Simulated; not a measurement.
# AgCl: a response run at many settings

The task, for AgCl: test how the response depends on the settings, sound and unsound.

Method: DFT PBEsol, scalar-relativistic, plane waves, PAW.

**1. The system as given**

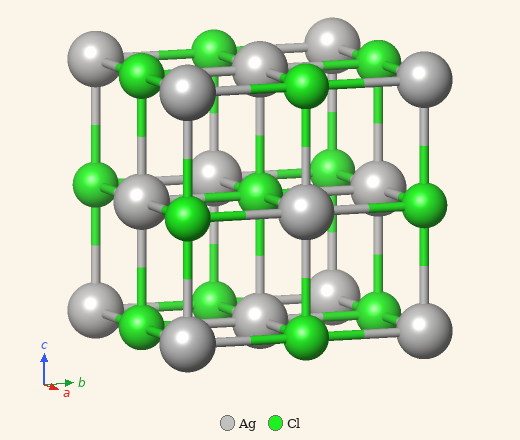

The starting structure, seen slightly off an axis (silver light grey, chlorine green). Atoms on the faces are drawn again on the opposite ones. The cell drawn here is the conventional one.

Structure file:

```cif
data_structure
_symmetry_space_group_name_H-M 'P 1'
_symmetry_Int_Tables_number 1
_cell_length_a 3.7916
_cell_length_b 3.7916
_cell_length_c 3.7916
_cell_angle_alpha 60.000
_cell_angle_beta 60.000
_cell_angle_gamma 60.000
_cell_volume 38.55
loop_
_atom_site_label
_atom_site_type_symbol
_atom_site_fract_x
_atom_site_fract_y
_atom_site_fract_z
_atom_site_occupancy
Ag1 Ag 0.00000 0.00000 0.00000 1
Cl1 Cl 0.50000 0.50000 0.50000 1
```

This is a trial structure built by rule; it need not be a known or stable form of this composition.

The cell is the ideal cubic rocksalt prototype; whether it is the stable structure of this composition wasn't checked.

**2. The reference run: elastic constants**

input.yaml

```yaml
crystal:
  lattice:
    - [0.0, 2.6811, 2.6811]
    - [2.6811, 0.0, 2.6811]
    - [2.6811, 2.6811, 0.0]
  atoms:
    - { symbol: Ag, position: [0.0, 0.0, 0.0] }
    - { symbol: Cl, position: [0.5, 0.5, 0.5] }
basis:
  ecutwfc: 420
kpoints:
  mp_grid: { grid: [10, 10, 10] }
hamiltonian:
  xc: pbesol
scf:
  occupations: { method: fixed }
output:
  forces: true
  stress: true
  eigenvalues: true
elastic:
  mode: relaxed_ion
  stencil: two_point
```

On the command line:

```console
$ dft run input.yaml --threads 1 --pin off --max-ram 1228MiB --backend cpu --events-out ev --progress --plain --runs-dir out
```

The program printed:

```text
Warning: RAYON_NUM_THREADS=1 ignored (pool sized by the plan → 1); use --threads N
Engine: dft, aarch64-unknown-linux-gnu
Pseudopotentials: kind: paw
Pseudopotential: Ag, paw, valence charge 19, recommended cutoff 420 eV (normal), Ag.paw
Pseudopotential: Cl, paw, valence charge 7, recommended cutoff 420 eV (normal), Cl.paw
Functional definition: PBEsol
  exchange = pbesol_x
  correlation = pbesol_c
Crystal: 2 atoms, lattice volume = 38.545 Å³
Basis set: ecut = 420 eV, 749 PW (Γ), exchange–correlation on 54×54×54 points (8 copies of the dense FFT grid, shifted against one another)
Bands: 17, of which v1, the nominal top of the filled ones, is band 13 counted from 1 (12 counted from 0)
Symmetry: 48 space group operations
Space group: Fm-3m (ITA 225), of the structure as read, at distance tolerance 3.4e-5 Å
k-points: 47 of 1000
Non-local potential: Ag, projectors of the file, l = 0: 3, l = 1: 2, l = 2: 2, l = 3: 1
Non-local potential: Cl, projectors of the file, l = 0: 2, l = 1: 2, l = 2: 2
PAW form: soft (Blöchl's): semilocal exchange-correlation on the pseudo side does not see the compensation charge
PAW frozen core: Ag, regenerated for the run's functional, and the local potential with it (the file was generated under x = pbe(κ = 0.804, μ = 0.2195149727645171), c = pbe(β = 0.06672455060314922))
PAW frozen core: Cl, regenerated for the run's functional, and the local potential with it (the file was generated under x = pbe(κ = 0.804, μ = 0.2195149727645171), c = pbe(β = 0.06672455060314922))
PAW one-centre angular grid: Ag, 590 points (default); XC on 64 Gauss nodes
PAW one-centre angular grid: Cl, 110 points (default); XC on 64 Gauss nodes
Initial density: superposition of atomic densities (neutral atoms: chi_scale 0, normalization atom), corrected by the library's trained network
Initial wavefunctions: pseudopotential atomic-orbital guess
Functional: x = pbesol(κ = 0.804, μ = 0.12345679012345678), c = pbesol(β = 0.046)
SCF iter   1: F=—  HF=-8583.796952 eV  |F-HF|=—  |Δ(HF+E_count)|=         —  Δρ=8.44e-3  dr2=2.84e-2  ethr=1.77e-3  ⟨swp⟩=4.9  Hψ=3362  notcnv=0  defer=89
preconditioner: auto → none  [insulator: Δε(μ)=0.631 eV  Ē_g=11.234 eV  n_scr=14 (ndim 8)  ℏωp=25.4 eV  f_vac=0.019  ε∞_Penn≈6.1]
SCF iter   2: F=—  HF=-8583.788658 eV  |F-HF|=—  |Δ(HF+E_count)|=   8.29e-3  Δρ=2.58e-3  dr2=1.30e-3  ethr=1.09e-4  ⟨swp⟩=2.2  Hψ=1660  notcnv=0  defer=92
SCF iter   3: F=—  HF=-8583.788307 eV  |F-HF|=—  |Δ(HF+E_count)|=   3.51e-4  Δρ=9.86e-4  dr2=2.52e-4  ethr=5.02e-6  ⟨swp⟩=2.1  Hψ=1464  notcnv=0  defer=92
SCF iter   4: F=—  HF=-8583.788256 eV  |F-HF|=—  |Δ(HF+E_count)|=   5.09e-5  Δρ=4.25e-4  dr2=3.30e-5  ethr=9.70e-7  ⟨swp⟩=2.0  Hψ=1033  notcnv=0  defer=43
SCF iter   5: F=—  HF=-8583.788254 eV  |F-HF|=—  |Δ(HF+E_count)|=   1.92e-6  Δρ=7.27e-5  dr2=9.29e-7  ethr=1.27e-7  ⟨swp⟩=1.0  Hψ=802  notcnv=0
SCF iter   6: F=—  HF=-8583.788249 eV  |F-HF|=—  |Δ(HF+E_count)|=   5.54e-6  Δρ=8.22e-6  dr2=2.26e-8  ethr=3.57e-9  ⟨swp⟩=2.0  Hψ=1407  notcnv=0
SCF iter   7: F=—  HF=-8583.788249 eV  |F-HF|=—  |Δ(HF+E_count)|=   4.92e-9  Δρ=1.16e-6  dr2=2.40e-10  ethr=8.70e-11  ⟨swp⟩=2.1  Hψ=1111  notcnv=0
SCF iter   8: F=—  HF=-8583.788249 eV  |F-HF|=—  |Δ(HF+E_count)|=  8.37e-11  Δρ=5.67e-8  dr2=5.43e-13  ethr=9.25e-13 (applied; sched 1.00e-12)  ⟨swp⟩=2.0  Hψ=1182  notcnv=0
SCF iter   9: F=-8583.788249 eV  HF=-8583.788249 eV  |F-HF|=5.46e-12  |Δ(HF+E_count)|=  1.82e-12  Δρ=6.36e-9  dr2=8.22e-15  ethr=1.00e-12  ⟨swp⟩=5.4  Hψ=3382  notcnv=0
SCF 1 converged in 9 iterations: F = -8583.788249 eV  dr2 = 8.22e-15
Crystal: 2 atoms, lattice volume = 38.468 Å³
Symmetry: 16 space group operations
k-points: 102 of 1000
Initial density: handed on by an earlier stage of this run
Initial wavefunctions: those handed on with the density
iter 1 solved again at ethr=5.74e-8 eV; its pass at ethr=3.10e-3 eV (dr2=1.49e-5 eV) is discarded
SCF iter   1: F=—  HF=-8583.786726 eV  |F-HF|=—  |Δ(HF+E_count)|=         —  Δρ=8.96e-5  dr2=1.79e-6  ethr=5.74e-8  ⟨swp⟩=2.0  Hψ=8985  notcnv=0  defer=198
preconditioner: auto → none  [insulator: Δε(μ)=0.724 eV  Ē_g=11.312 eV  n_scr=14 (ndim 8)  ℏωp=25.4 eV  f_vac=0.015  ε∞_Penn≈6.0]
SCF iter   2: F=—  HF=-8583.786734 eV  |F-HF|=—  |Δ(HF+E_count)|=   8.71e-6  Δρ=4.43e-5  dr2=3.41e-7  ethr=6.90e-9  ⟨swp⟩=2.0  Hψ=2523  notcnv=0  defer=94
SCF iter   3: F=—  HF=-8583.786734 eV  |F-HF|=—  |Δ(HF+E_count)|=   4.57e-8  Δρ=1.81e-5  dr2=1.28e-7  ethr=1.31e-9  ⟨swp⟩=2.1  Hψ=2838  notcnv=0  defer=94
SCF iter   4: F=—  HF=-8583.786734 eV  |F-HF|=—  |Δ(HF+E_count)|=   3.57e-8  Δρ=3.20e-6  dr2=2.50e-9  ethr=4.93e-10  ⟨swp⟩=2.2  Hψ=2498  notcnv=0  defer=94
SCF iter   5: F=—  HF=-8583.786734 eV  |F-HF|=—  |Δ(HF+E_count)|=  5.82e-11  Δρ=8.59e-7  dr2=1.74e-10  ethr=9.61e-12  ⟨swp⟩=2.6  Hψ=3054  notcnv=0  defer=94
SCF iter   6: F=—  HF=-8583.786734 eV  |F-HF|=—  |Δ(HF+E_count)|=  2.73e-11  Δρ=1.06e-7  dr2=1.42e-12  ethr=6.69e-13 (applied; sched 1.00e-12)  ⟨swp⟩=2.6  Hψ=2699  notcnv=0  defer=94
SCF iter   7: F=-8583.786734 eV  HF=-8583.786734 eV  |F-HF|=0.00e0  |Δ(HF+E_count)|=  1.82e-12  Δρ=1.08e-8  dr2=1.65e-14  ethr=1.00e-12  ⟨swp⟩=4.1  Hψ=5836  notcnv=0
SCF 2 converged in 7 iterations: F = -8583.786734 eV  dr2 = 1.65e-14
Crystal: 2 atoms, lattice volume = 38.622 Å³
iter 1 solved again at ethr=4.77e-12 eV; its pass at ethr=3.10e-3 eV (dr2=1.24e-9 eV) is discarded
SCF iter   1: F=—  HF=-8583.789657 eV  |F-HF|=—  |Δ(HF+E_count)|=         —  Δρ=2.25e-6  dr2=1.49e-9  ethr=4.77e-12  ⟨swp⟩=2.8  Hψ=9572  notcnv=0  defer=110
preconditioner: auto → none  [insulator: Δε(μ)=0.723 eV  Ē_g=11.291 eV  n_scr=14 (ndim 8)  ℏωp=25.3 eV  f_vac=0.015  ε∞_Penn≈6.0]
SCF iter   2: F=—  HF=-8583.789657 eV  |F-HF|=—  |Δ(HF+E_count)|=   8.51e-7  Δρ=1.09e-6  dr2=2.07e-10  ethr=4.77e-12  ⟨swp⟩=2.0  Hψ=2642  notcnv=0  defer=110
SCF iter   3: F=—  HF=-8583.789657 eV  |F-HF|=—  |Δ(HF+E_count)|=  4.55e-11  Δρ=5.14e-7  dr2=4.27e-11  ethr=7.96e-13 (applied; sched 1.00e-12)  ⟨swp⟩=2.4  Hψ=2930  notcnv=0  defer=110
SCF iter   4: F=—  HF=-8583.789657 eV  |F-HF|=—  |Δ(HF+E_count)|=  3.64e-12  Δρ=2.32e-7  dr2=7.70e-12  ethr=1.64e-13 (applied; sched 1.00e-12)  ⟨swp⟩=2.3  Hψ=2347  notcnv=0  defer=110
SCF iter   5: F=—  HF=-8583.789657 eV  |F-HF|=—  |Δ(HF+E_count)|=    0.00e0  Δρ=6.44e-8  dr2=4.43e-13  ethr=2.96e-14 (applied; sched 1.00e-12)  ⟨swp⟩=2.7  Hψ=2963  notcnv=0  defer=110
SCF iter   6: F=-8583.789657 eV  HF=-8583.789657 eV  |F-HF|=3.64e-12  |Δ(HF+E_count)|=  3.64e-12  Δρ=8.08e-9  dr2=7.26e-15  ethr=1.00e-12  ⟨swp⟩=4.0  Hψ=5641  notcnv=0
SCF 3 converged in 6 iterations: F = -8583.789657 eV  dr2 = 7.26e-15
Symmetry: 8 space group operations
k-points: 171 of 1000
iter 1 solved again at ethr=7.79e-9 eV; its pass at ethr=3.10e-3 eV (dr2=2.03e-6 eV) is discarded
SCF iter   1: F=—  HF=-8583.788245 eV  |F-HF|=—  |Δ(HF+E_count)|=         —  Δρ=5.63e-5  dr2=5.02e-7  ethr=7.79e-9  ⟨swp⟩=3.0  Hψ=16169  notcnv=0  defer=289
preconditioner: auto → none  [insulator: Δε(μ)=0.728 eV  Ē_g=11.301 eV  n_scr=14 (ndim 8)  ℏωp=25.4 eV  f_vac=0.015  ε∞_Penn≈6.0]
SCF iter   2: F=—  HF=-8583.788244 eV  |F-HF|=—  |Δ(HF+E_count)|=   1.01e-6  Δρ=2.45e-5  dr2=7.38e-8  ethr=1.93e-9  ⟨swp⟩=1.1  Hψ=3053  notcnv=0  defer=289
SCF iter   3: F=—  HF=-8583.788244 eV  |F-HF|=—  |Δ(HF+E_count)|=   1.24e-8  Δρ=2.47e-6  dr2=5.56e-10  ethr=2.84e-10  ⟨swp⟩=2.3  Hψ=4918  notcnv=0  defer=289
SCF iter   4: F=—  HF=-8583.788244 eV  |F-HF|=—  |Δ(HF+E_count)|=  4.67e-10  Δρ=4.16e-7  dr2=6.12e-11  ethr=2.14e-12  ⟨swp⟩=2.0  Hψ=4664  notcnv=0  defer=289
SCF iter   5: F=—  HF=-8583.788244 eV  |F-HF|=—  |Δ(HF+E_count)|=  5.46e-12  Δρ=2.53e-7  dr2=2.44e-11  ethr=2.35e-13 (applied; sched 1.00e-12)  ⟨swp⟩=2.0  Hψ=4962  notcnv=0  defer=289
SCF iter   6: F=—  HF=-8583.788244 eV  |F-HF|=—  |Δ(HF+E_count)|=  7.28e-12  Δρ=1.04e-7  dr2=3.89e-12  ethr=9.40e-14 (applied; sched 1.00e-12)  ⟨swp⟩=2.4  Hψ=3797  notcnv=0  defer=289
SCF iter   7: F=—  HF=-8583.788244 eV  |F-HF|=—  |Δ(HF+E_count)|=    0.00e0  Δρ=2.01e-8  dr2=1.61e-13  ethr=1.50e-14 (applied; sched 1.00e-12)  ⟨swp⟩=2.0  Hψ=3814  notcnv=0  defer=289
SCF iter   8: F=-8583.788244 eV  HF=-8583.788244 eV  |F-HF|=0.00e0  |Δ(HF+E_count)|=    0.00e0  Δρ=1.76e-9  dr2=9.67e-16  ethr=1.00e-12  ⟨swp⟩=4.0  Hψ=9403  notcnv=0
SCF 4 converged in 8 iterations: F = -8583.788244 eV  dr2 = 9.67e-16
iter 1 solved again at ethr=1.00e-12 eV; its pass at ethr=3.10e-3 eV (dr2=1.27e-10 eV) is discarded
SCF iter   1: F=—  HF=-8583.788245 eV  |F-HF|=—  |Δ(HF+E_count)|=         —  Δρ=1.39e-6  dr2=1.43e-10  ethr=1.00e-12  ⟨swp⟩=2.7  Hψ=15791  notcnv=0  defer=184
SCF iter   2: F=—  HF=-8583.788244 eV  |F-HF|=—  |Δ(HF+E_count)|=   8.63e-7  Δρ=6.56e-7  dr2=2.89e-11  ethr=5.52e-13 (applied; sched 1.00e-12)  ⟨swp⟩=2.0  Hψ=4442  notcnv=0  defer=184
SCF iter   3: F=—  HF=-8583.788244 eV  |F-HF|=—  |Δ(HF+E_count)|=  2.18e-11  Δρ=9.61e-8  dr2=3.66e-12  ethr=1.11e-13 (applied; sched 1.00e-12)  ⟨swp⟩=2.0  Hψ=5080  notcnv=0  defer=184
SCF iter   4: F=—  HF=-8583.788244 eV  |F-HF|=—  |Δ(HF+E_count)|=    0.00e0  Δρ=3.00e-8  dr2=1.50e-13  ethr=1.41e-14 (applied; sched 1.00e-12)  ⟨swp⟩=2.0  Hψ=4424  notcnv=0  defer=184
SCF iter   5: F=-8583.788244 eV  HF=-8583.788244 eV  |F-HF|=0.00e0  |Δ(HF+E_count)|=    0.00e0  Δρ=1.92e-8  dr2=7.66e-14  ethr=1.00e-12  ⟨swp⟩=4.0  Hψ=9371  notcnv=0
SCF 5 converged in 5 iterations: F = -8583.788244 eV  dr2 = 7.66e-14
SCF converged after 9 iterations
Free energy (F): -8583.788249 eV
Harris-Foulkes:  -8583.788249 eV  (|F-HF|=5.46e-12)
Internal energy: -8583.788249 eV  (E = F + TS)
E sigma→0 (E₀):  -8583.788249 eV
Fermi energy:    9.808327 eV
--- Per-component energies (eV) ---
  E_band       = -325.737513
  E_kinetic    = 690.158474
  E_local      = -3053.543046  (includes V_loc(G=0)·N_el)
  E_nonlocal   = 115.571949
  E_hartree    = 1344.806698
  E_xc         = -288.220407
  E_vxc        = -353.867842  (∫ρ·V_xc dr)
  E_paw        = -4479.759079  (= ΣΔE_a)
  E_vpaw       = -413.670837  (= ΣTr[D̂ρ^β])
  E_aug_tail   = 0.000398  (compensation charges beyond the density's cutoff)
  E_ewald      = -2913.204406
  E_core_change = 0.401171  (= ΣΔE_core)
  E_smearing   = -0.000000  (= −TS)
  E_closure    = 0.000000  (closes the sum)
  Σ components = -8583.788249   (vs F -8583.788249, Δ=0.00e0)
--- Forces (eV/Å), atoms counted from 1 ---
  atom   1  Ag    -0.00000000     0.00000000    -0.00000000
  atom   2  Cl     0.00000000    -0.00000000     0.00000000
  max |Σ_I F_I| component: 5.88e-30 eV/Å
--- Stress (GPa, compression-positive) ---
        3.035696      -0.000000       0.000000
       -0.000000       3.035696       0.000000
        0.000000      -0.000000       3.035696
  P = ⅓ Tr σ = 3.0357 GPa (30.357 kbar)
--- Band table (eV; the first three rows and the last of 47) ---
  k-point 0: bands = ["-80.2072", "-43.7660", "-43.7660", "-43.7660", "-6.0609", "6.8675", "6.8675", "6.8675", "6.9131", "6.9131", "7.0473", "7.0473", "7.0473", "10.5387", "20.3134", "20.3134", "20.3134"]
  k-point 1: bands = ["-80.2071", "-43.7665", "-43.7661", "-43.7661", "-6.0083", "6.2821", "6.2846", "6.2846", "6.9149", "6.9149", "7.1970", "7.7315", "7.7315", "11.0788", "19.3060", "20.1757", "20.1757"]
  k-point 2: bands = ["-80.2071", "-43.7678", "-43.7663", "-43.7663", "-5.8657", "5.3230", "5.7043", "5.7043", "7.0298", "7.0298", "7.3331", "8.4782", "8.4782", "12.1733", "17.9491", "19.3221", "19.3221"]
  k-point 46: bands = ["-80.2069", "-43.7698", "-43.7690", "-43.7681", "-5.4007", "4.8756", "4.9273", "5.2090", "7.3155", "7.5050", "7.5050", "7.5343", "8.2805", "13.6939", "17.3554", "17.7344", "18.1239"]
--- Elastic constants: 2 strain directions × 2 members + reference (group order 48) ---
  dense FFT box of the reference and of every strained cell: 27×27×27
  strains applied: 11, 23; error gains: componentwise 1.00 (the most a stress slope's error grows in a printed constant), spectral 1.73 (1 for all six strains in a standard setting)
  C = ∂σ_k/∂η_j (tension-positive GPa; Voigt order 11 22 33 23 13 12):
       105.326     55.550     55.550      0.000      0.000     -0.000
        55.550    105.326     55.550     -0.000     -0.000      0.000
        55.550     55.550    105.326      0.000     -0.000     -0.000
        -0.000      0.000      0.000      2.583      0.000      0.000
        -0.000      0.000     -0.000     -0.000      2.583      0.000
         0.000     -0.000      0.000     -0.000     -0.000      2.583
  reference stress σ⁰ (GPa):     -3.036     -3.036     -3.036      0.000     -0.000      0.000
  C* (energy form; C + prestress term) asymmetry max|C*_kj − C*_jk| = 2.132e-14 GPa — a small one proves nothing (zero by symmetry where the batch's group is 432, −43m or m−3m); a large one is finite-difference/SCF noise where every solve meets its electron count
  moduli (Voigt/Reuss/Hill, GPa): K = 72.14/72.14/72.14   G = 11.51/4.03/7.77   E = 22.49   ν = 0.448
  mechanically stable: yes (min eigenvalue of sym C = 2.58 GPa)
  strain η (Voigt 11):  stress-route row diagonal C_11 = 105.33 GPa, energy-path curvature d²(F+E_count+ΔE)/dδ²/Ω₀ = 105.34 GPa
         δ    σ_11 (GPa)             F (eV)   n_scf  n_hpsi   n_pw
    -2.000e-3      -3.2492       -8583.7867342       7   29657    763   relax 0 steps, max|allowed force component| 2.96e-31 eV/Å
     2.000e-3      -2.8279       -8583.7896566       6   27321    765   relax 0 steps, max|allowed force component| 3.16e-30 eV/Å
  strain η (Voigt 23):  stress-route row diagonal C_44 = 2.58 GPa, energy-path curvature d²(F+E_count+ΔE)/dδ²/Ω₀ = 4.10 GPa
         δ    σ_23 (GPa)             F (eV)   n_scf  n_hpsi   n_pw
    -2.000e-3      -0.0052       -8583.7882443       8   52834    766   relax 0 steps, max|allowed force component| 5.92e-30 eV/Å
     2.000e-3       0.0052       -8583.7882443       5   41162    766   relax 0 steps, max|allowed force component| 3.55e-30 eV/Å
```

Wall time 35 s (1 thread of an Arm CPU, shared host); peak memory 0.41 GiB.

The cell stands under 3.0 GPa, so these are stress–strain coefficients at that pressure.

What follows for a polycrystal (Hill averages; density 6.174 g/cm³):

| quantity | value |
| --- | --- |
| bulk modulus B | 72.1 GPa |
| shear modulus G | 7.8 GPa |
| B/G | 9.29 |
| universal anisotropy index | 9.29 |
| sound speeds v_l, v_t | 3655, 1122 m/s |
| Debye temperature Θ | 142 K |

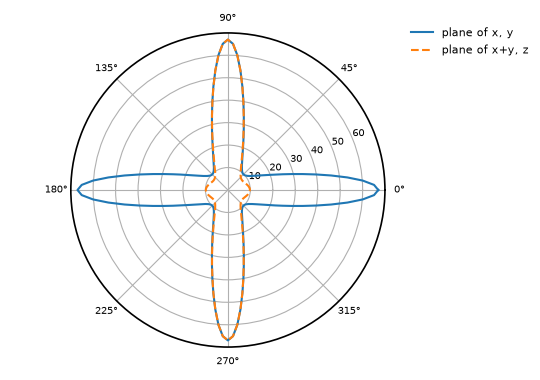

Young's modulus (GPa, as the radius) by direction in planes through the Cartesian axes; the angle runs from the first direction named to the second, and planes that repeat another are left out.

**3. Changed: k mesh 2×2×2**

Changes to input.yaml since step 2:

```diff
@@ -11,3 +11,3 @@
 kpoints:
-  mp_grid: { grid: [10, 10, 10] }
+  mp_grid: { grid: [2, 2, 2] }
 hamiltonian:
```

On the command line:

```console
$ dft run input.yaml --threads 1 --pin off --max-ram 1228MiB --backend cpu --events-out ev --progress --plain --runs-dir out
```

The program printed, shortened:

```text
Warning: RAYON_NUM_THREADS=1 ignored (pool sized by the plan → 1); use --threads N
[...]
[... 4 set-up lines as earlier in the session ...]
[...]
Crystal: 2 atoms, lattice volume = 38.545 Å³
Basis set: ecut = 420 eV, 749 PW (Γ), exchange–correlation on 54×54×54 points (8 copies of the dense FFT grid, shifted against one another)
Bands: 17, of which v1, the nominal top of the filled ones, is band 13 counted from 1 (12 counted from 0)
[... 2 set-up lines as earlier in the session ...]
k-points: 3 of 8
[...]
SCF iter   1: F=—  HF=-8582.858471 eV  |F-HF|=—  |Δ(HF+E_count)|=         —  Δρ=7.84e-3  dr2=3.86e-2  ethr=1.77e-3  ⟨swp⟩=4.7  Hψ=209  notcnv=0  defer=5
[...]
  moduli (Voigt/Reuss/Hill, GPa): K = 95.26/95.26/95.26   G = 13.82/10.24/12.03   E = 34.62   ν = 0.439
  mechanically stable: yes (min eigenvalue of sym C = 7.45 GPa)
  strain η (Voigt 11):  stress-route row diagonal C_11 = 126.43 GPa, energy-path curvature d²(F+E_count+ΔE)/dδ²/Ω₀ = 126.76 GPa
         δ    σ_11 (GPa)             F (eV)   n_scf  n_hpsi   n_pw
    -2.000e-3     -11.3886       -8582.8405931       7    1175    754   relax 0 steps, max|allowed force component| 1.18e-30 eV/Å
     2.000e-3     -10.8828       -8582.8512825       5     974    754   relax 0 steps, max|allowed force component| 9.86e-30 eV/Å
  strain η (Voigt 23):  stress-route row diagonal C_44 = 7.45 GPa, energy-path curvature d²(F+E_count+ΔE)/dδ²/Ω₀ = 13.12 GPa
         δ    σ_23 (GPa)             F (eV)   n_scf  n_hpsi   n_pw
    -2.000e-3      -0.0149       -8582.8459924       7    1443    754   relax 0 steps, max|allowed force component| 7.49e-30 eV/Å
     2.000e-3       0.0149       -8582.8459924       4    1111    754   relax 0 steps, max|allowed force component| 4.73e-30 eV/Å
```

It took 4 s on 1 thread of an Arm CPU, shared host; peak memory 0.29 GiB.

**4. Trial: occupations cold, width 0.3 eV**

Changes to input.yaml since step 3:

```diff
@@ -11,3 +11,3 @@
 kpoints:
-  mp_grid: { grid: [2, 2, 2] }
+  mp_grid: { grid: [10, 10, 10] }
 hamiltonian:
@@ -15,3 +15,3 @@
 scf:
-  occupations: { method: fixed }
+  occupations: { method: cold, width: 0.3 }
 output:
```

On the command line:

```console
$ dft run input.yaml --threads 1 --pin off --max-ram 1228MiB --backend cpu --events-out ev --progress --plain --runs-dir out
```

The program printed, shortened:

```text
[...]
SCF converged after 16 iterations
Stability not checked: this state was not tested for a lower state beside it, because cold or Methfessel-Paxton smearing, or corrected tetrahedra, fill the levels in a way that the test cannot read (fill_not_monotonic; see scf.lower_state_search)
Free energy (F): -8583.788247 eV
F+E_penalty+E_count: -8583.788249 eV  (lagrangian_ev)
[...]
E sigma→0 (E₀):  -8583.788247 eV
Fermi energy:    10.270544 eV
Smearing:        width narrowed from 0.3000 eV (input) to 0.1120 eV after iteration 9, whose occupations did not sum to the number of electrons (Fermi level in a gap)
[...]
  mechanically stable: yes (min eigenvalue of sym C = 2.58 GPa)
  the curvature is of F+E_count+ΔE; each member's electron-count term is in elastic_members.tsv (e_count_term_ev)
  strain η (Voigt 11):  stress-route row diagonal C_11 = 105.33 GPa, energy-path curvature d²(F+E_count+ΔE)/dδ²/Ω₀ = 105.34 GPa
         δ    σ_11 (GPa)             F (eV)   n_scf  n_hpsi   n_pw
    -2.000e-3      -3.2492       -8583.7867329      15   61078    763   relax 0 steps, max|allowed force component| 4.44e-31 eV/Å
     2.000e-3      -2.8279       -8583.7896552      14   60737    765   relax 0 steps, max|allowed force component| 2.76e-30 eV/Å
  strain η (Voigt 23):  stress-route row diagonal C_44 = 2.58 GPa, energy-path curvature d²(F+E_count+ΔE)/dδ²/Ω₀ = 4.10 GPa
         δ    σ_23 (GPa)             F (eV)   n_scf  n_hpsi   n_pw
    -2.000e-3      -0.0052       -8583.7882431      15  104988    766   relax 0 steps, max|allowed force component| 8.68e-30 eV/Å
     2.000e-3       0.0052       -8583.7882431      14  101536    766   relax 0 steps, max|allowed force component| 3.55e-30 eV/Å
```

Run time: 65 s. Hardware: 1 thread of an Arm CPU, shared host; peak memory 0.41 GiB.

(Part 1 of 2 ends here.)
